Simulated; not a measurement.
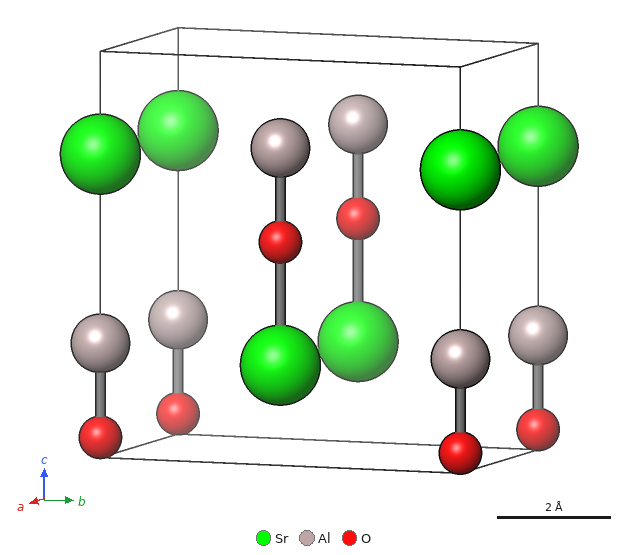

A ball-and-stick rendering, viewed slightly off an axis. The edges of the conventional unit cell are marked. Cell: a = 3.91 Å, b = 6.87 Å, c = 7.30 Å, α = 90.00°, β = 90.00°, γ = 90.00°.

Starting structure: a random cell made by a generator, so it need not be a real form of the compound. Earlier steps of the study may have refined or changed the cell and positions. A calculation with the program used it as input.

Describe the crystal.

Answer. The solid is SrAlO. Space group Amm2 (No. 38), lattice base-centred orthorhombic. Cell content 2 Sr, 2 Al, 2 O; Z = 2. Each Sr atom is coordinated by one O at about 2.2 Å. About every Al there is one O at about 1.7 Å. Around each O lies one Sr and one Al in a nearly linear arrangement (about 2.2 Å to Sr, 1.7 Å to Al). The bonds build separate SrAlO groups.

Computed with DFT PBE, scalar-relativistic, plane waves, PAW. Settings: a basis cut at 420 eV, k-points about 0.13 Å⁻¹ apart, Gaussian smearing of 0.1 eV, no spin polarisation.

Is the electronic structure metallic or gapped?

Answer. A metal: bands cross the Fermi level.

What does a Bader analysis give?

Answer. Sr +1.21 e; Al +0.39 e; O -1.59 e.

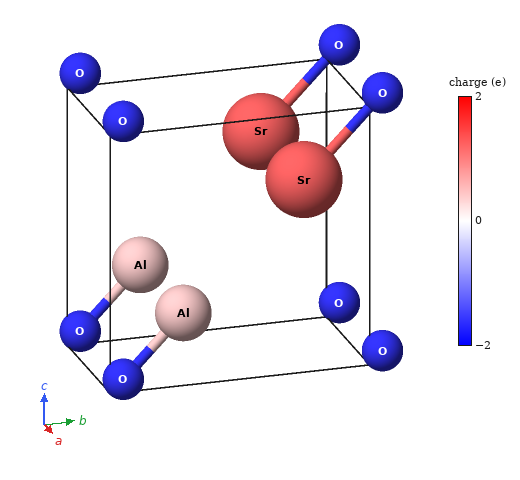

The atoms coloured by those charges. The run's cell of 3 atoms is drawn, so axes and origin can differ from the first picture.

Does this geometry sit at a stationary point of the energy?

Answer. Yes. The largest force is 0.01 eV/Å. The pressure is 0.0 GPa, close to zero.

The PBE single point behind this (3 atoms in its input) took 2.4 min (wall time) on one thread of Intel Xeon at 2.7 GHz, with a peak memory of 0.67 GiB. The command was `dft run input.yaml --threads 1 --pin off --max-ram 2560MiB --backend cpu --events-out ev --progress --plain --runs-dir out`. The host was shared with other jobs. The program was a development build.
